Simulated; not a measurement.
## Mo2N(OH)2 MXene monolayer in a perpendicular field

Wanted: the out-of-plane response of the Mo2N(OH)2 MXene monolayer. A positive field points along +c.

Calculated with an electronic-structure code; plane-wave DFT, PBEsol-D3(BJ), built-in PAW.

## Step 1: Set-up

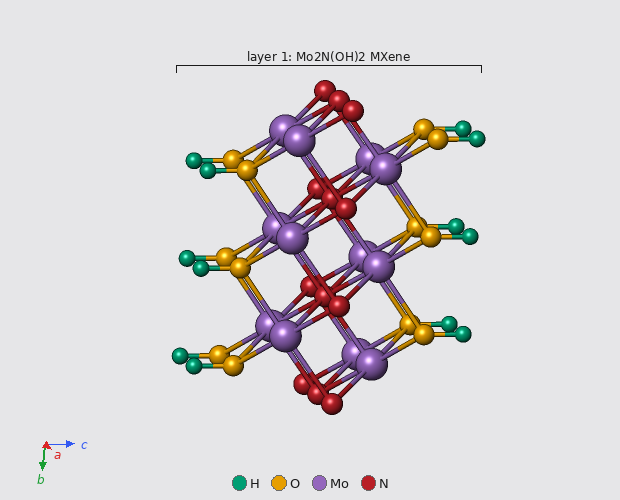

The starting structure, seen from the side, with the c axis across the page (hydrogen teal, oxygen orange, molybdenum purple, nitrogen red). 2×3×1 cells are drawn. Some periodic images of atoms are drawn too.

The cell holds 7 atoms: 2 H, 2 O, 2 Mo and 1 N. Its edges and angles: a = 2.953 Å, b = 2.953 Å, c = 44.152 Å, α = 90.0°, β = 90.0°, γ = 120.0°. Vacuum lies along c.

## Step 2: Relaxing the slab

The starting cell is a guess, so the in-plane lattice and the atoms are relaxed first, with the slab cut off from its images along the normal.

input.yaml

```yaml
crystal:
  lattice:
    - [2.953236, 0.0, 0.0]
    - [-1.476618, 2.5575773994, 0.0]
    - [0.0, 0.0, 44.1523190102]
  atoms:
    - { symbol: H, position: [0.3333333333, 0.6666666667, 0.4257986992] }
    - { symbol: O, position: [0.3333333333, 0.6666666667, 0.4479945888] }
    - { symbol: Mo, position: [0.6666666667, 0.3333333333, 0.4736079945], spin: 1.0 }
    - { symbol: "N", position: [0.0, 0.0, 0.5] }
    - { symbol: Mo, position: [0.3333333333, 0.6666666667, 0.5263920055], spin: 1.0 }
    - { symbol: O, position: [0.6666666667, 0.3333333333, 0.5520054112] }
    - { symbol: H, position: [0.6666666667, 0.3333333333, 0.5742013008] }
  periodic: [true, true, false]
magnetization:
  spin_polarized: true
kpoints:
  mp_grid: { grid: [12, 12, 1] }
hamiltonian:
  xc: pbesol
  dispersion: d3bj
scf:
  occupations: { method: fermi_dirac, width: 0.05 }
  convergence: { dr2_threshold: 1.0e-09 }
relax:
  f_tol: 0.004
  max_steps: 90
  cell: {}
output:
  write_potential: true
  write_density: true
  volumetric_format: npy
```

Command:

```sh
$ dft run input.yaml --threads 4 --pin off --max-ram 6144MiB --backend cpu --events-out ev --progress --plain --runs-dir out
```

Numbers of over 12 decimals in the logs are rounded to 6 here.

Log:

```text
Warning: relax.cell: scf.convergence.dr2_threshold = 1e-9 eV is looser than the 2.55493787526e-10 eV advised for a relaxation that steers and ends on the stress (1e-10 eV for each atom of the cell: 7, times the square of relax.cell.stress_2d_tol = 0.05 N/m over 16.6 Å (the atoms' height at the walk's start and 5 Å past either face), 3.021e-2 GPa, over a crystal's default 0.05). What an SCF threshold leaves in a stress goes as its square root, and in the free energy as the threshold itself, and one threshold admits the most on a small cell: [figures from the program's tests cut] Set scf.convergence.dr2_threshold to 2.55493787526e-10 eV or tighter. [rest of the remark cut]
Engine: dft, x86_64-unknown-linux-gnu
Pseudopotentials: kind: paw
Pseudopotential: H, paw, valence charge 1, recommended cutoff 420 eV (normal), H.paw
Pseudopotential: O, paw, valence charge 6, recommended cutoff 420 eV (normal), O.paw
Pseudopotential: Mo, paw, valence charge 14, recommended cutoff 420 eV (normal), Mo.paw
Pseudopotential: N, paw, valence charge 5, recommended cutoff 420 eV (normal), N.paw
Functional definition: PBEsol
  exchange = pbesol_x
  correlation = pbesol_c
Crystal: 7 atoms, lattice volume = 333.488 Å³
Basis set: ecut = 420 eV, 6387 PW (Γ), exchange–correlation on 40×40×600 points (8 copies of the dense FFT grid, shifted against one another)
Bands: 32, of which v1, the nominal top of the filled ones, is band 24 counted from 1 (23 counted from 0)
Symmetry: 12 space group operations
Space group: P-3m1 (ITA 164), of the structure as read, at distance tolerance 6.9e-5 Å
Magnetic group: BNS 164.85 (UNI 1315), of the structure as read, at distance tolerance 6.9e-5 Å
k-points: 19 of 144
Non-local potential: H, projectors of the file, l = 0: 2, l = 1: 1
Non-local potential: O, projectors of the file, l = 0: 2, l = 1: 2, l = 2: 1
Non-local potential: Mo, projectors of the file, l = 0: 3, l = 1: 2, l = 2: 2, l = 3: 1
Non-local potential: N, projectors of the file, l = 0: 2, l = 1: 2, l = 2: 1
PAW form: soft (Blöchl's): semilocal exchange-correlation on the pseudo side does not see the compensation charge
PAW frozen core: O, regenerated for the run's functional, and the local potential with it (the file was generated under x = pbe(κ = 0.804, μ = 0.219515), c = pbe(β = 0.066725))
PAW frozen core: Mo, regenerated for the run's functional, and the local potential with it (the file was generated under x = pbe(κ = 0.804, μ = 0.219515), c = pbe(β = 0.066725))
PAW frozen core: N, regenerated for the run's functional, and the local potential with it (the file was generated under x = pbe(κ = 0.804, μ = 0.219515), c = pbe(β = 0.066725))
PAW one-centre angular grid: H, 110 points (default); XC on 64 Gauss nodes
PAW one-centre angular grid: O, 110 points (default); XC on 64 Gauss nodes
PAW one-centre angular grid: Mo, 590 points (default); XC on 64 Gauss nodes
PAW one-centre angular grid: N, 110 points (default); XC on 64 Gauss nodes
Initial density: superposition of atomic densities (neutral atoms: chi_scale 0, normalization atom)
Starting moments: Σ|m| = 2 μB on 2 of 7 sites
Initial wavefunctions: pseudopotential atomic-orbital guess
Functional: x = pbesol(κ = 0.804, μ = 0.123457), c = pbesol(β = 0.046)
SCF iter   1: F=—  HF=-11333.308512 eV  |F-HF|=—  |Δ(HF+E_count)|=         —  Δρ=4.08e-2 (↑4.08e-2 ↓3.76e-2)  dr2=2.77e1  dr2_m=7.48e-2  M=1.216 μB ∫|m|=1.227 μB  β_m=0.30  ethr=3.10e-3  ⟨swp⟩=17.1  Hψ=10675  notcnv=0  defer=3
Mixer restart at iter 1: flushing history
preconditioner: auto → LDOS  [metal: Δε(μ)=0.050 eV  Ē_g=11.737 eV  σ=0.050 eV  W_gap=0.24  n_scr=26 (ndim 8)  ℏωp=10.6 eV  f_vac=0.792  D(μ)=2.90/eV (n_scr^D=16)]
spin=Collinear: LDOS preconditioning applied to the charge; magnetization (m = ρ↑ − ρ↓) channel mixes plain (no charge-response kernel on spin).
SCF iter   2: F=—  HF=-11328.100530 eV  |F-HF|=—  |Δ(HF+E_count)|=    5.21e0  Δρ=2.54e-2 (↑2.54e-2 ↓2.27e-2)  dr2=1.03e1  dr2_m=4.15e-2  M=1.164 μB ∫|m|=1.172 μB  β_m=0.49  ethr=3.10e-3  ⟨swp⟩=4.8  Hψ=3377  notcnv=0  defer=52
SCF iter   3: F=—  HF=-11325.893279 eV  |F-HF|=—  |Δ(HF+E_count)|=    2.21e0  Δρ=8.89e-3 (↑8.89e-3 ↓6.08e-3)  dr2=6.77e0  dr2_m=1.63e-2  M=0.903 μB ∫|m|=0.916 μB  β_m=0.63  ethr=3.10e-3  ⟨swp⟩=7.4  Hψ=4355  notcnv=0  defer=58
SCF iter   4: F=—  HF=-11325.672464 eV  |F-HF|=—  |Δ(HF+E_count)|=   2.21e-1  Δρ=5.26e-3 (↑5.26e-3 ↓2.86e-3)  dr2=1.51e0  dr2_m=1.28e-2  M=0.804 μB ∫|m|=0.819 μB  β_m=0.82  ethr=3.10e-3  ⟨swp⟩=4.3  Hψ=2141  notcnv=0  defer=47
SCF iter   5: F=—  HF=-11325.675192 eV  |F-HF|=—  |Δ(HF+E_count)|=   2.73e-3  Δρ=2.27e-3 (↑2.27e-3 ↓1.17e-3)  dr2=1.99e-1  dr2_m=7.88e-3  M=0.556 μB ∫|m|=0.571 μB  β_m=0.91  ethr=3.10e-3  ⟨swp⟩=3.9  Hψ=2413  notcnv=0  defer=50
SCF iter   6: F=—  HF=-11325.708087 eV  |F-HF|=—  |Δ(HF+E_count)|=         —  Δρ=2.44e-3 (↑2.44e-3 ↓2.29e-3)  dr2=2.75e-2  dr2_m=1.62e-2  M=0.160 μB ∫|m|=0.172 μB  β_m=0.91  ethr=4.23e-4  ⟨swp⟩=6.1  Hψ=3078  notcnv=0  defer=52
SCF iter   7: F=—  HF=-11325.702739 eV  |F-HF|=—  |Δ(HF+E_count)|=   5.35e-3  Δρ=3.92e-4 (↑3.60e-4 ↓3.92e-4)  dr2=3.99e-3  dr2_m=2.00e-4  M=0.063 μB ∫|m|=0.066 μB  β_m=0.94  ethr=5.85e-5  ⟨swp⟩=5.2  Hψ=2802  notcnv=0  defer=48
SCF iter   8: F=—  HF=-11325.704051 eV  |F-HF|=—  |Δ(HF+E_count)|=   1.31e-3  Δρ=1.76e-4 (↑1.76e-4 ↓1.46e-4)  dr2=1.33e-3  dr2_m=1.57e-5  M=0.035 μB ∫|m|=0.036 μB  β_m=0.94  ethr=8.48e-6  ⟨swp⟩=5.6  Hψ=3099  notcnv=0  defer=41
SCF iter   9: F=—  HF=-11325.704376 eV  |F-HF|=—  |Δ(HF+E_count)|=   3.25e-4  Δρ=1.16e-4 (↑1.16e-4 ↓8.89e-5)  dr2=5.85e-4  dr2_m=1.27e-5  M=0.025 μB ∫|m|=0.025 μB  β_m=0.97  ethr=2.82e-6  ⟨swp⟩=4.8  Hψ=2810  notcnv=0  defer=43
SCF iter  10: F=—  HF=-11325.704532 eV  |F-HF|=—  |Δ(HF+E_count)|=   1.56e-4  Δρ=5.15e-5 (↑5.15e-5 ↓3.37e-5)  dr2=1.09e-5  dr2_m=4.84e-6  M=0.005 μB ∫|m|=0.006 μB  β_m=0.98  ethr=1.25e-6  ⟨swp⟩=3.0  Hψ=2051  notcnv=0  defer=41
SCF iter  11: F=—  HF=-11325.704536 eV  |F-HF|=—  |Δ(HF+E_count)|=   3.93e-6  Δρ=1.03e-5 (↑1.03e-5 ↓9.82e-6)  dr2=8.49e-7  dr2_m=1.36e-7  M=0.002 μB ∫|m|=0.002 μB  β_m=0.97  ethr=2.31e-8  ⟨swp⟩=4.1  Hψ=3032  notcnv=0  defer=41
SCF iter  12: F=—  HF=-11325.704536 eV  |F-HF|=—  |Δ(HF+E_count)|=   9.38e-7  Δρ=5.11e-6 (↑5.11e-6 ↓4.93e-6)  dr2=1.65e-7  dr2_m=5.77e-8  M=0.001 μB ∫|m|=0.001 μB  β_m=0.98  ethr=1.81e-9  ⟨swp⟩=3.6  Hψ=2895  notcnv=0  defer=41
[...]
relax step   9: F+E_penalty+E_count = -11327.62497245 eV  Δ(F+E_penalty+E_count) = +1.742e-2 eV  max|allowed force component| = 5.249e-3 eV/Å  Δτ_max = 0.0000 Å  P = -0.495 N/m  Ω = 295.302 Å³  fix = [c, alpha, beta]  reactions: c -0.000 N/m  stress off target by 4.95e-1 N/m on what of the cell is left free  SCF on the basis re-selected at this cell (its energy is not comparable with the rows above)  (6 SCF iters)
relax step  10: F+E_penalty+E_count = -11327.62592973 eV  Δ(F+E_penalty+E_count) = -9.573e-4 eV  max|allowed force component| = 5.578e-3 eV/Å  Δτ_max = 0.0030 Å  P = +0.084 N/m  Ω = 294.498 Å³  energy of the carried Pulay correction = +7.414e-4 eV  fix = [c, alpha, beta]  reactions: c +0.000 N/m  (8 SCF iters, accepted)
relax step  11: F+E_penalty+E_count = -11327.62581767 eV  Δ(F+E_penalty+E_count) = +1.121e-4 eV  max|allowed force component| = 4.646e-4 eV/Å  Δτ_max = 0.0010 Å  P = +0.003 N/m  Ω = 294.635 Å³  energy of the carried Pulay correction = +6.148e-4 eV  fix = [c, alpha, beta]  reactions: c +0.000 N/m  (6 SCF iters, accepted)
iter 1 solved again at ethr=2.73e-7 eV; its pass at ethr=3.10e-3 eV (dr2=1.29e-4 eV) is discarded
SCF iter   1: F=—  HF=-11327.625351 eV  |F-HF|=—  |Δ(HF+E_count)|=         —  Δρ=3.49e-6 (↑3.49e-6 ↓3.48e-6)  dr2=2.41e-8  dr2_m=5.99e-12  M=0.000 μB ∫|m|=0.000 μB  β_m=0.65  ethr=2.73e-7  ⟨swp⟩=6.6  Hψ=15566  notcnv=0
eigensolver tolerance schedule: the retry pair's looser diagonalisation over-reported the residual by 5327.96 of it (diagonalisation noise at 0.89 of the residual, at the tolerance the schedule requests for it); recorded, not acted on — ethr = c·dr2/N_el stays at c = 1.0e-1
preconditioner: auto → LDOS  [metal: Δε(μ)=0.028 eV  Ē_g=11.119 eV  σ=0.050 eV  W_gap=0.14  n_scr=24 (ndim 8)  ℏωp=12.0 eV  f_vac=0.770  D(μ)=2.99/eV (n_scr^D=18)]
spin=Collinear: LDOS preconditioning applied to the charge; magnetization (m = ρ↑ − ρ↓) channel mixes plain (no charge-response kernel on spin).
SCF iter   2: F=—  HF=-11327.625326 eV  |F-HF|=—  |Δ(HF+E_count)|=   2.50e-5  Δρ=1.39e-6 (↑1.39e-6 ↓1.38e-6)  dr2=1.07e-8  dr2_m=1.37e-12  M=0.000 μB ∫|m|=0.000 μB  β_m=0.60  ethr=5.13e-11  ⟨swp⟩=6.1  Hψ=4828  notcnv=0
SCF iter   3: F=—  HF=-11327.625326 eV  |F-HF|=—  |Δ(HF+E_count)|=   3.54e-9  Δρ=5.28e-7 (↑5.25e-7 ↓5.28e-7)  dr2=1.35e-9  dr2_m=5.76e-13  M=0.000 μB ∫|m|=0.000 μB  β_m=0.72  ethr=2.28e-11  ⟨swp⟩=3.1  Hψ=2210  notcnv=0
SCF iter   4: F=-11327.625326 eV  HF=-11327.625326 eV  |F-HF|=1.78e-10  |Δ(HF+E_count)|=   1.54e-9  Δρ=8.28e-8 (↑8.28e-8 ↓7.56e-8)  dr2=2.76e-10  dr2_m=2.91e-13  M=0.000 μB ∫|m|=0.000 μB  ethr=2.13e-12  ⟨swp⟩=15.6  Hψ=11164  notcnv=0
the starting moments were not kept: the SCF closed with an absolute magnetisation of 1.3e-4 μB, where they sum to 2 μB in size (2 sites). That is at most 0.1 of that sum.
SCF 12 converged in 4 iterations: F = -11327.625326 eV  dr2 = 2.76e-10
relax step  12: F+E_penalty+E_count = -11327.62532619 eV  Δ(F+E_penalty+E_count) = +4.915e-4 eV  max|allowed force component| = 5.841e-4 eV/Å  Δτ_max = 0.0000 Å  P = -0.008 N/m  Ω = 294.635 Å³  fix = [c, alpha, beta]  reactions: c -0.000 N/m  stress off target by 7.78e-3 N/m on what of the cell is left free  SCF on the basis re-selected at this cell (its energy is not comparable with the rows above)  (4 SCF iters)
basis re-selected at this cell: Δ(F+E_penalty+E_count) = +4.915e-4 eV, ΔP = -0.011 N/m vs the last step (what re-selecting the basis moved, of the pressure what is left beyond the Pulay correction that the steps carried, after the strain that the cell walked since its last selection, with what the two solves' SCF thresholds leave and, on support functions, any second-order correction that the steps lacked; it is no m [...]
WARN: The output density's exchange-correlation potential varies sharply where the density is thin. Do not read a vacuum level from v_tot or v_xc, or from such a field of the output density. On a cell that repeats whose density bears no net charge and no dipole along the vacuum's axis use v_es (v_loc + v_h of the components); under efield.dipole_correction with no amplitude use v_es + v_field, which holds any externa [...]
SCF converged after 4 iterations
Magnetization: 0.0001 μB (23.5001 up, 23.4999 down)
Absolute magnetization: 0.0001 μB (∫|ρ↑−ρ↓|, with the PAW one-centre terms)
Spin contamination: 0.0000 ħ² per cell (⟨S²⟩ above its minimum at these occupations)
Per-site moments (μB) at R_I (Å): [(7.370341228229205e-7, 0.405451), (2.7408805430172254e-6, 0.405451), (-5.707747228872979e-7, 0.881927), (-3.864281274384892e-7, 0.888487), (-5.70774722998686e-7, 0.881927), (2.740880543040995e-6, 0.405451), (7.370341228260761e-7, 0.405451)]
Free energy (F): -11327.625326 eV
Harris-Foulkes:  -11327.625326 eV  (|F-HF|=1.78e-10)
Internal energy: -11327.601908 eV  (E = F + TS)
E sigma→0 (E₀):  -11327.613617 eV
Entropy (-TS):   -0.023418 eV (-3.345 meV/atom)
Fermi energy:    -2.620174 eV
--- Per-component energies (eV) ---
  E_band       = -1073.384535
  E_kinetic    = 1398.412712
  E_local      = -263081.107772  (includes V_loc(G=0)·N_el)
  E_nonlocal   = 436.305852
  E_hartree    = 130649.812048
  E_xc         = -587.819013
  E_vxc        = -743.243599  (∫ρ·V_xc dr)
  E_paw        = -6717.084178  (= ΣΔE_a)
  E_vpaw       = -383.382567  (= ΣTr[D̂ρ^β])
  E_aug_tail   = 0.002769  (compensation charges beyond the density's cutoff)
  E_ewald      = 126574.579810
  E_disp       = -1.221410  (pairwise vdW)
  E_core_change = 0.517273  (= ΣΔE_core)
  E_smearing   = -0.023418  (= −TS)
  E_closure    = 0.000000  (closes the sum)
  Σ components = -11327.625326   (vs F -11327.625326, Δ=0.00e0)
--- Forces (eV/Å), atoms counted from 1 ---
  atom   1  H     -0.00000000    -0.00000000    -0.00027292
  atom   2  O     -0.00000000    -0.00000000     0.00058406
  atom   3  Mo     0.00000000    -0.00000000    -0.00034195
  atom   4  N      0.00000000     0.00000000     0.00000000
  atom   5  Mo     0.00000000     0.00000000     0.00034195
  atom   6  O     -0.00000000     0.00000000    -0.00058406
  atom   7  H     -0.00000000     0.00000000     0.00027292
  max |Σ_I F_I| component: 3.73e-17 eV/Å
--- 2D stress c σ (N/m, compression-positive) ---
       -0.007784       0.000000      -0.000000
        0.000000      -0.007784      -0.000000
       -0.000000      -0.000000      -0.000000
  P = ½ c Tr σ = -0.0078 N/m
--- Band table (eV; the first three rows and the last of 38) ---
  k-point 0 ↑: bands = [... 20 lower, -6.0642, -4.1446, -4.0410, -4.0410, -2.9740, -2.9740, -2.8075, -2.7763, ... 4 higher]
  k-point 1 ↑: bands = [... 20 lower, -6.2291, -4.4556, -3.9035, -3.8766, -3.1213, -2.8263, -2.6975, -2.6037, ... 4 higher]
  k-point 2 ↑: bands = [... 20 lower, -6.1982, -4.9360, -3.7417, -3.3890, -3.3865, -2.4290, -2.2998, -2.1060, ... 4 higher]
  k-point 18 ↓: bands = [... 20 lower, -3.7552, -3.1866, -3.1866, -2.8541, -1.5430, -1.5430, 0.1602, 0.1602, ... 4 higher]
  the weakly bound empty levels are not read free of the cell's end (no_gap_told)
--- Relaxed structure (10 steps of the walk, 9 accepted, 2 SCFs on fresh bases) ---
  F+E_penalty+E_count = -11327.62532619 eV   max|allowed force component| = 5.841e-4 eV/Å   (the final SCF, on the basis selected at the relaxed cell)
  cell:  # Å, volume = 294.6353 Å³
    - [2.775878, 0, 0]
    - [-1.387939, 2.403981, 0]
    - [0, 0, 44.1523190102]
  atoms:
    - { symbol: H, position: [0.333333, 0.666667, 0.413095] }
    - { symbol: O, position: [0.333333, 0.666667, 0.435357] }
    - { symbol: Mo, position: [0.666667, 0.333333, 0.467407] }
    - { symbol: N, position: [0, 0, 0.5] }
    - { symbol: Mo, position: [0.333333, 0.666667, 0.532593] }
    - { symbol: O, position: [0.666667, 0.333333, 0.564643] }
    - { symbol: H, position: [0.666667, 0.333333, 0.586905] }
```

The job ended after 38 s (4 threads of AMD EPYC 9R45, shared host; peak memory 0.94 GiB).

Relaxation path:

| step | energy less that of the first step (eV) | largest force component (eV/Å) | volume (Å³) |
| --- | --- | --- | --- |
| 1 | 0.0000 | 2.6800 | 333.49 |
| 2 | -0.9578 | 1.3180 | 334.97 |
| 3 | -1.5581 | 0.6960 | 320.61 |
| 4 | -1.9160 | 0.4722 | 299.05 |
| 5 | -1.9320 | 0.2572 | 296.56 |
| 6 | -1.9379 | 0.0063 | 295.31 |
| 7 | -1.9379 | 0.0089 | 295.30 |
| 8 | -1.9379 | 0.0023 | 295.30 |
| 9* | -1.9204 | 0.0052 | 295.30 |
| 10 | -1.9214 | 0.0056 | 294.50 |
| 11 | -1.9213 | 0.0005 | 294.64 |
| 12* | -1.9208 | 0.0006 | 294.64 |

Relaxation steps marked * repeat the geometry before them on a plane-wave basis chosen anew for their cell, so energy and pressure can jump there. Relaxation step 7 was tried and not accepted.

The run keeps the 12 symmetry operations that it works with, so distortions that break them were not tested.

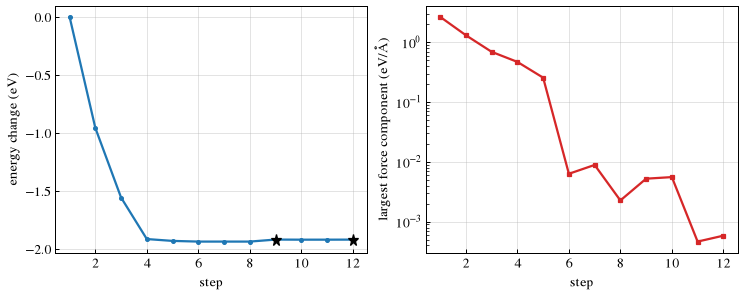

Energy and largest force along the relaxation. Stars mark steps on a basis chosen anew.

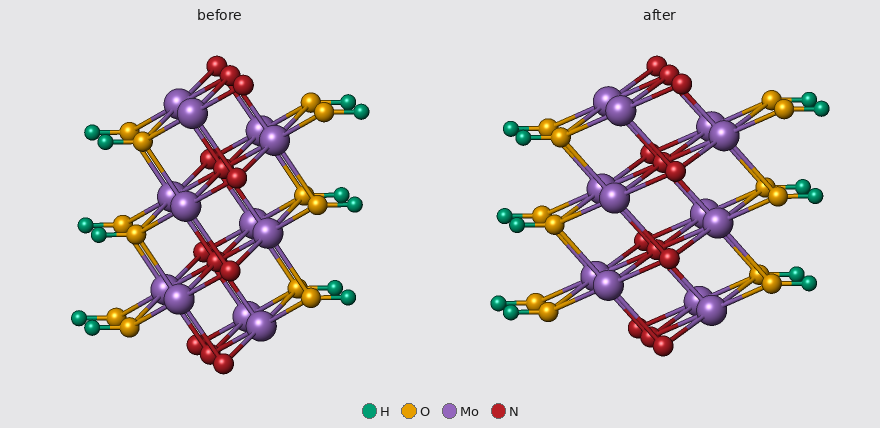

Before and after, at one scale.

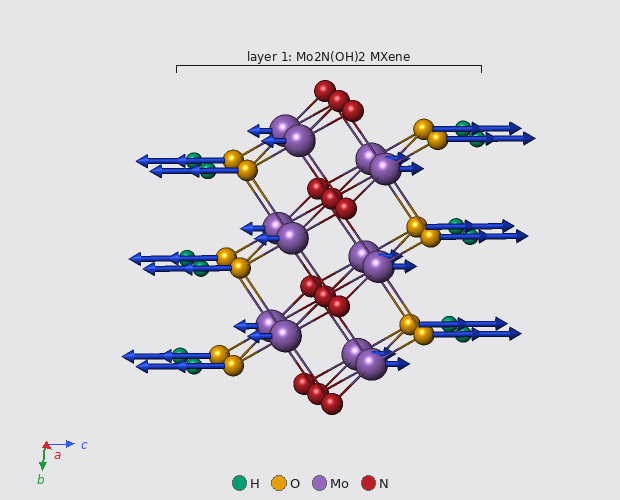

Displacements in the relaxation, exaggerated, measured against the changing cell; the longest in the cell stands for 0.56 Å. 2×3×1 cells are drawn. Some periodic images of atoms are drawn too.

```csv
cell as run,before,after,change
a (Å),2.953,2.776,-6.0 %
b (Å),2.953,2.776,-6.0 %
```

The atoms that moved most (Å, along periodic axes as changes of fractional coordinates times the final cell, across vacuum about the mean position):

```csv
atom,dx,dy,dz,length
H1,0.000,0.000,-0.561,0.561
H7,0.000,0.000,0.561,0.561
O6,0.000,0.000,0.558,0.558
O2,0.000,0.000,-0.558,0.558
Mo3,0.000,0.000,-0.274,0.274
Mo5,0.000,0.000,0.274,0.274
```

The relaxed structure:

```cif
data_structure
_symmetry_space_group_name_H-M 'P 1'
_symmetry_Int_Tables_number 1
_cell_length_a 2.7759
_cell_length_b 2.7759
_cell_length_c 44.1523
_cell_angle_alpha 90.000
_cell_angle_beta 90.000
_cell_angle_gamma 120.000
_cell_volume 294.64
loop_
_atom_site_label
_atom_site_type_symbol
_atom_site_fract_x
_atom_site_fract_y
_atom_site_fract_z
_atom_site_occupancy
H1 H 0.33333 0.66667 0.41309 1
O2 O 0.33333 0.66667 0.43536 1
Mo3 Mo 0.66667 0.33333 0.46741 1
N4 N 0.00000 0.00000 0.50000 1
Mo5 Mo 0.33333 0.66667 0.53259 1
O6 O 0.66667 0.33333 0.56464 1
H7 H 0.66667 0.33333 0.58691 1
```

Numbers from this step:

```yaml
energy_at_zero_smearing: -11327.6136 eV
```

The lattice constant a goes from 2.953 to 2.776 Å.

[end of part 1 of 3]

[Logs are printed without paths, hosts, clocks, repeated set-up lines and the standing remarks that a program may print on its own settings, such as how far it seeks lower states.]

[Hosts, paths, dates, database ids (printed as entryN), source tags and the programs' standing remarks are cut or masked in the printed files.]

[Maps of the electrostatic potential energy from the program leave out the sawtooth potential of an applied field or a dipole correction, so their vacuum need not be flat; planar profiles and work functions include it.]
